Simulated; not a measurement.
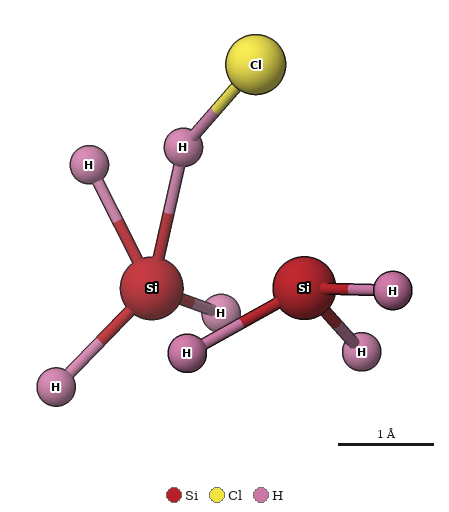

Figure 1. The starting structure (ball-and-stick view, seen at a tilt). Bond lengths as drawn: Cl–H 1.48 Å and H–Si 1.46 to 1.58 Å.

Geometry relaxation of Si$_{2}$H$_{7}$Cl (part 1 of 2)

The run: geometry relaxation of Si$_{2}$H$_{7}$Cl. Method and program: RKS PBE0-D4/6-31G*.

The input holds or restrains some coordinates. It belongs to a series of runs on one base structure; here: pulled along the bonds that form and break, towards end B.

**Input file**
```yaml
crystal:
  periodic: [false, false, false]
  atoms:
    - { symbol: Si, position_ang: [0.0, 0.0, 0.0] }
    - { symbol: Cl, position_ang: [0.0, 0.0, 2.48] }
    - { symbol: H, position_ang: [1.3768, 0.0, -0.4862] }
    - { symbol: H, position_ang: [-0.6877, 1.1914, -0.4862] }
    - { symbol: H, position_ang: [-0.6877, -1.1914, -0.4862] }
    - { symbol: Si, position_ang: [-2.3914, 0.0, 0.7946] }
    - { symbol: H, position_ang: [-3.1794, -0.9102, -0.0313] }
    - { symbol: H, position_ang: [-2.4426, -0.4389, 2.1861] }
    - { symbol: H, position_ang: [-2.9397, 1.3491, 0.69] }
    - { symbol: H, position_ang: [-1.4147, 0.0, 2.0335] }
basis:
  gaussian: { orbitals: "6-31G*" }
hamiltonian:
  xc: pbe0
  dispersion: d4
relax:
  f_tol: 0.15
  max_steps: 25
  restrain:
    - { distance: [0, 5], at: 2.22, k: 30.0 }
    - { distance: [9, 1], at: 1.37, k: 30.0 }
    - { distance: [0, 1], at: 3.33, k: 30.0 }
    - { distance: [9, 5], at: 2.66, k: 30.0 }
output:
  orbitals: {}
```

Hardware: 1 thread of Intel Xeon (Granite Rapids), 32 GiB of memory available, shared host.

Launched with:
```bash
dft run input.yaml --threads 1 --pin off --max-ram 2048MiB --backend cpu --events-out ev --progress --plain --runs-dir out
```

**The program's output**
```
The last accepted step is kept in [file] (removed where the run ends without a failure and the disk answers)
Engine: dft, x86_64-unknown-linux-gnu
Functional definition: PBE0
  parameter a = 0.25
  parameter kappa = 0.804
  parameter beta = 0.06672455060314922
  exchange = (1 - a)*pbe_x(kappa = kappa, mu = beta*pi^2/3) + a*exact_x
  correlation = pbe_c(beta = beta)
769 factors; integrals over basis functions are off by at most 7.2e-4 eV
mean field evaluation 1: about -28373.7096 eV, gradient 1.2e1 eV
mean field evaluation 2: about -28374.0260 eV, gradient 8.4e0 eV
mean field evaluation 4: about -28374.3027 eV, gradient 6.8e-1 eV
mean field evaluation 8: about -28374.3254 eV, gradient 1.6e-2 eV
mean field evaluation 16: about -28374.3254 eV, gradient 1.3e-5 eV
mean field -28374.32542095 eV, -1042.7372264115 hartree, gradient 1.3e-5 eV, S^2 0.000000; 0 other end points of the search recorded, 0 dependent functions left out
the calculation of the forces begins
reference -28374.32545008 eV, -1042.7372274818 hartree; 26, 26 occupied and 45, 45 virtual orbitals, 769 factors
relax step   1: F+E_penalty+E_count = -28374.52608449 eV  Δ(F+E_penalty+E_count) = +0.000e0 eV  max|allowed force component| = 3.104e0 eV/Å  E_restraint = 29.95421223 eV  max|allowed force component, restraints' pulls added| = 3.066e1 eV/Å  Δτ_max = 0.0000 Å  (26 SCF iters, accepted)
  distance Si 0 - Si 5 = 2.5200 Å
  distance H 9 - Cl 1 = 1.4835 Å
  distance Si 0 - Cl 1 = 2.4800 Å
  distance H 9 - Si 5 = 1.5776 Å
these checks for a lower state are left out or cut short: starts, cluster_reference, orbital_swaps, neighbouring_geometries, increment
769 factors; integrals over basis functions are off by at most 7.9e-4 eV
mean field -28375.03705636 eV, -1042.7633785302 hartree, gradient 8.8e-5 eV, S^2 0.000000; 0 other end points of the search recorded, 0 dependent functions left out
[... from here on the field's lines of each further geometry are left out, up to the last ...]
relax step   2: F+E_penalty+E_count = -28375.23341839 eV  Δ(F+E_penalty+E_count) = -7.073e-1 eV  max|allowed force component| = 2.558e0 eV/Å  E_restraint = 13.97469896 eV  max|allowed force component, restraints' pulls added| = 1.941e1 eV/Å  Δτ_max = 0.1947 Å  (31 SCF iters, accepted)
relax step   3: F+E_penalty+E_count = -28375.39126997 eV  Δ(F+E_penalty+E_count) = -1.579e-1 eV  max|allowed force component| = 4.851e0 eV/Å  E_restraint = 5.14090604 eV  max|allowed force component, restraints' pulls added| = 1.145e1 eV/Å  Δτ_max = 0.1947 Å  (27 SCF iters, accepted)
relax step   4: F+E_penalty+E_count = -28375.87286673 eV  Δ(F+E_penalty+E_count) = -4.816e-1 eV  max|allowed force component| = 5.282e0 eV/Å  E_restraint = 1.16715062 eV  max|allowed force component, restraints' pulls added| = 5.311e0 eV/Å  Δτ_max = 0.1945 Å  (26 SCF iters, accepted)
relax step   5: F+E_penalty+E_count = -28377.10353100 eV  Δ(F+E_penalty+E_count) = -1.231e0 eV  max|allowed force component| = 3.905e0 eV/Å  E_restraint = 0.15552695 eV  max|allowed force component, restraints' pulls added| = 2.314e0 eV/Å  Δτ_max = 0.1944 Å  (25 SCF iters, accepted)
relax step   6: F+E_penalty+E_count = -28378.08226769 eV  Δ(F+E_penalty+E_count) = -9.787e-1 eV  max|allowed force component| = 1.590e0 eV/Å  E_restraint = 0.07425601 eV  max|allowed force component, restraints' pulls added| = 8.650e-1 eV/Å  Δτ_max = 0.1949 Å  (24 SCF iters, accepted)
relax step   7: F+E_penalty+E_count = -28378.38584325 eV  Δ(F+E_penalty+E_count) = -3.036e-1 eV  max|allowed force component| = 1.386e0 eV/Å  E_restraint = 0.05149917 eV  max|allowed force component, restraints' pulls added| = 6.866e-1 eV/Å  Δτ_max = 0.1998 Å  (25 SCF iters, accepted)
relax step   8: F+E_penalty+E_count = -28378.63714460 eV  Δ(F+E_penalty+E_count) = -2.513e-1 eV  max|allowed force component| = 1.405e0 eV/Å  E_restraint = 0.04781173 eV  max|allowed force component, restraints' pulls added| = 5.828e-1 eV/Å  Δτ_max = 0.2000 Å  (24 SCF iters, accepted)
relax step   9: F+E_penalty+E_count = -28378.77229883 eV  Δ(F+E_penalty+E_count) = -1.352e-1 eV  max|allowed force component| = 1.300e0 eV/Å  E_restraint = 0.04723054 eV  max|allowed force component, restraints' pulls added| = 2.497e-1 eV/Å  Δτ_max = 0.2000 Å  (24 SCF iters, accepted)
relax step  10: F+E_penalty+E_count = -28378.83550228 eV  Δ(F+E_penalty+E_count) = -6.320e-2 eV  max|allowed force component| = 1.255e0 eV/Å  E_restraint = 0.04768279 eV  max|allowed force component, restraints' pulls added| = 1.828e-1 eV/Å  Δτ_max = 0.1998 Å  (24 SCF iters, accepted)
relax step  11: F+E_penalty+E_count = -28378.88639284 eV  Δ(F+E_penalty+E_count) = -5.089e-2 eV  max|allowed force component| = 1.309e0 eV/Å  E_restraint = 0.04921675 eV  max|allowed force component, restraints' pulls added| = 3.562e-1 eV/Å  Δτ_max = 0.1986 Å  (24 SCF iters, accepted)
relax step  12: F+E_penalty+E_count = -28378.92240873 eV  Δ(F+E_penalty+E_count) = -3.602e-2 eV  max|allowed force component| = 1.345e0 eV/Å  E_restraint = 0.04820334 eV  max|allowed force component, restraints' pulls added| = 5.878e-1 eV/Å  Δτ_max = 0.1923 Å  (24 SCF iters, accepted)
relax step  13: F+E_penalty+E_count = -28378.98295753 eV  Δ(F+E_penalty+E_count) = -6.055e-2 eV  max|allowed force component| = 1.173e0 eV/Å  E_restraint = 0.04470760 eV  max|allowed force component, restraints' pulls added| = 2.301e-1 eV/Å  Δτ_max = 0.2000 Å  (24 SCF iters, accepted)
relax step  14: F+E_penalty+E_count = -28379.00044801 eV  Δ(F+E_penalty+E_count) = -1.749e-2 eV  max|allowed force component| = 1.469e0 eV/Å  E_restraint = 0.03844708 eV  max|allowed force component, restraints' pulls added| = 8.807e-1 eV/Å  Δτ_max = 0.1953 Å  (24 SCF iters, accepted)
the calculation of the forces begins
reference -28378.84636218 eV, -1042.9033679370 hartree; 26, 26 occupied and 45, 45 virtual orbitals, 769 factors
relax step  15: F+E_penalty+E_count = -28379.02832406 eV  Δ(F+E_penalty+E_count) = -2.788e-2 eV  max|allowed force component| = 1.151e0 eV/Å  E_restraint = 0.04149417 eV  max|allowed force component, restraints' pulls added| = 2.591e-2 eV/Å  Δτ_max = 0.1119 Å  (24 SCF iters, accepted)
```

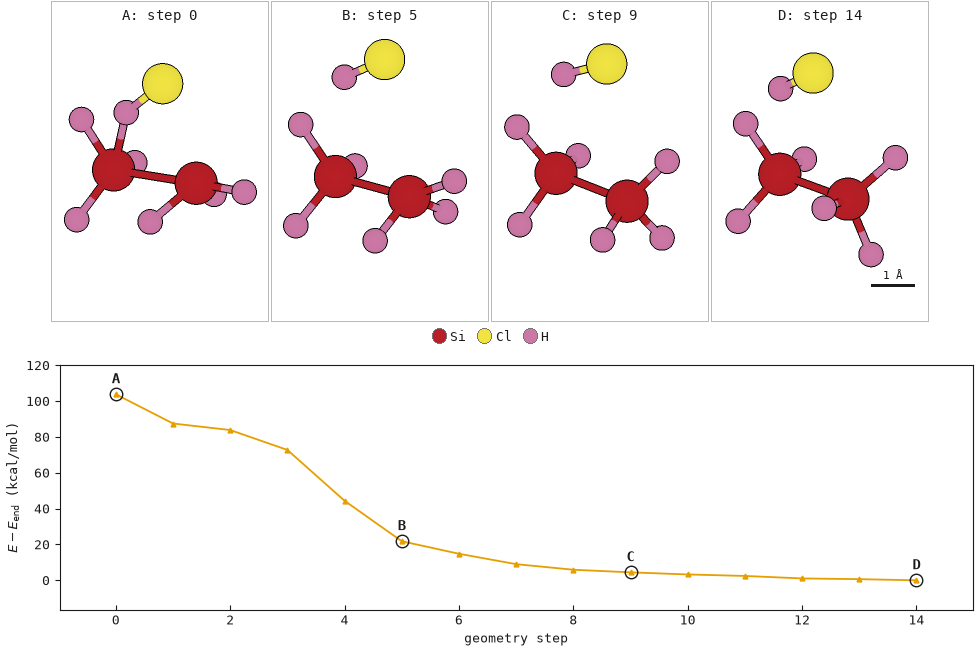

Figure 2. Frames of the restrained relaxation (ball-and-stick view, seen at a tilt) above the curves, on which the letters mark them (the first geometry is step 0 here and step 1 in the log).

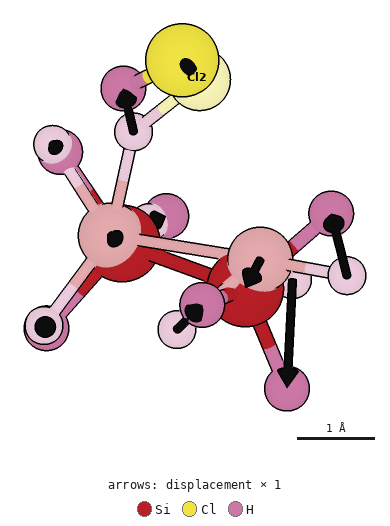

Figure 3. Start (faint) and end (solid) with the displacements as black arrows, at true length (ball-and-stick view, seen at a tilt). The two geometries are laid on each other by the best rigid fit. After 14 geometry steps the energy has fallen by 103.8 kcal/mol. The largest force component goes from 3.1 to 1.2 eV/Å. H4 moves most after the best rigid fit: 1.52 Å. Largest moves by element: H 1.52 Å, Cl 0.83 Å, Si 0.54 Å. Among the contacts that change: Si6–H10 1.578 → 2.664 Å, Si1–Si6 2.520 → 2.257 Å, Cl2–H10 1.483 → 1.334 Å, Si6–H8 1.460 → 1.502 Å. Bonds break: Si6–H10 (1.58 → 2.66 Å). Among the angles that change: H3–Si1–Si6 178.9° → 112.4°, H5–Si1–Si6 70.0° → 111.6°, H4–Si1–Si6 70.0° → 105.7°. (Atoms are counted from 1 in the order of the input.)

```
  distance Si 0 - Si 5 = 2.2569 Å
  distance H 9 - Cl 1 = 1.3344 Å
  distance Si 0 - Cl 1 = 3.3406 Å
  distance H 9 - Si 5 = 2.6645 Å
769 factors; integrals over basis functions are off by at most 8.3e-4 eV
mean field -28378.84633366 eV, -1042.9033668892 hartree, gradient 5.8e-6 eV, S^2 0.000000; 1 other end points of the search recorded, 0 dependent functions left out
the calculation of the forces begins
reference -28378.84636218 eV, -1042.9033679370 hartree; 26, 26 occupied and 45, 45 virtual orbitals, 769 factors
Total energy: -28379.02835258 eV, -1042.9100559609 hartree
Atom 0 at    -0.451309     0.077343    -0.324342 Å, force     0.916097     0.003843    -0.760173 eV/Å
Atom 1 at     0.444477    -0.668126     2.806385 Å, force    -0.993234     0.042823     0.145857 eV/Å
Atom 2 at     0.525855     1.024832     0.266920 Å, force     0.003597     0.016753     0.002933 eV/Å
Atom 3 at    -0.661456     0.467671    -1.751529 Å, force    -0.002879    -0.009198    -0.006173 eV/Å
Atom 4 at     0.075185    -1.312868    -0.300608 Å, force    -0.003242     0.001500     0.008277 eV/Å
Atom 5 at    -2.480878     0.214565     0.653315 Å, force    -1.070378     0.093064     0.405777 eV/Å
Atom 6 at    -3.497707    -0.561827    -0.109253 Å, force    -0.000821    -0.011656    -0.009653 eV/Å
Atom 7 at    -2.504290    -0.340077     2.049049 Å, force    -0.004047     0.010141     0.002986 eV/Å
Atom 8 at    -2.943818     1.625961     0.760625 Å, force     0.003931     0.015825    -0.005037 eV/Å
Atom 9 at    -0.872459    -0.527474     2.643737 Å, force     1.150976    -0.163095     0.215207 eV/Å
Dipole moment:    -0.292159     0.055724    -0.121465 e Å
```

**Trajectory as extended XYZ (Å, eV, eV/Å), 15 frames, from step=1 to step=15**
```
10
Properties=species:S:1:pos:R:3:forces:R:3 step=1 energy=-28374.52608
Si    0.0000    0.0000    0.0000   -2.6985  -0.0196   0.1833
Cl    0.0000    0.0000    2.4800    3.1035   0.2881   0.9847
H     1.3768    0.0000   -0.4862    1.0122  -0.0032   0.9528
H    -0.6877    1.1914   -0.4862    0.7090   0.7857  -1.0500
H    -0.6877   -1.1914   -0.4862    0.7943  -0.8405  -1.0034
Si   -2.3914    0.0000    0.7946   -1.3549   0.7375  -2.3249
H    -3.1794   -0.9102   -0.0313   -0.3068  -0.5436  -0.0662
H    -2.4426   -0.4389    2.1861   -1.6931  -0.3663   1.3916
H    -2.9397    1.3491    0.6900   -0.5373   0.4923   0.3057
H    -1.4147    0.0000    2.0335    0.9715  -0.5302   0.6264
10
Properties=species:S:1:pos:R:3:forces:R:3 step=2 energy=-28375.23342
Si   -0.0790   -0.0001   -0.1213   -0.9058  -0.0601   0.5564
Cl    0.0380    0.0029    2.6547    0.5883   0.2488   0.5818
H     1.3783    0.0000   -0.4747    0.0636   0.0054   1.1960
H    -0.6890    1.2118   -0.5054    0.1462   1.6496  -1.9965
H    -0.6881   -1.2124   -0.5049    0.2140  -1.6869  -1.9479
Si   -2.4307    0.0054    0.6498    1.6359   0.7896   2.5575
H    -3.1952   -0.9272   -0.0465   -1.2480  -1.3598  -1.1418
H    -2.4572   -0.4327    2.1676   -0.9033   0.1657  -0.6470
H    -2.9491    1.3586    0.6886   -0.5984   0.6567  -0.0837
H    -1.2943   -0.0063    2.1864    1.0076  -0.4089   0.9250
10
Properties=species:S:1:pos:R:3:forces:R:3 step=3 energy=-28375.39127
Si   -0.1528   -0.0009   -0.2194    0.8580  -0.0321   0.9981
Cl    0.0595    0.0061    2.7923    0.7432   0.1973   0.5518
H     1.3694    0.0001   -0.4573   -0.7081   0.0056   1.2292
H    -0.6916    1.2378   -0.5383   -0.1557   2.1697  -2.4005
H    -0.6901   -1.2391   -0.5372   -0.1338  -2.2155  -2.3254
Si   -2.4336    0.0160    0.5351    2.0112   0.8565   4.8513
H    -3.2139   -0.9461   -0.0655   -1.5131  -1.6000  -1.4645
H    -2.4614   -0.4274    2.1457   -0.6539   0.3058  -1.5455
H    -2.9555    1.3662    0.6845   -0.5539   0.5809  -0.3421
H    -1.1963   -0.0128    2.3545    0.1058  -0.2683   0.4477
```

Timing: the PBE0-D4/6-31G* relaxation behind this (10 atoms in its input) took 29 s (wall time) on one thread of Intel Xeon 6975P-C (Granite Rapids). The machine was shared with other jobs. The program was a development build.
